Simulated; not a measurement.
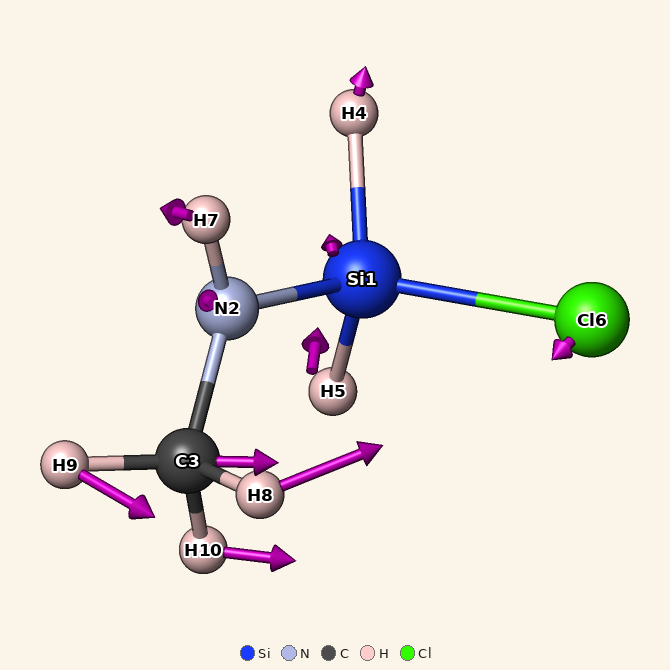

The arrows show one normal mode. Harmonic vibrations computed with RKS PBE0-D4/def2-TZVP at a stationary point of the same level.

> Describe the motion.

A torsion or out-of-plane motion in which bond lengths and bond angles hardly change.

> Estimate its harmonic wavenumber.

80 cm⁻¹; it is mode 1 of 24 counted from the lowest.

The PBE0-D4/def2-TZVP vibrational analysis behind this (10 atoms in its input) needed 1.8 min of wall time on 4 threads (processor not recorded). The program was a development build.
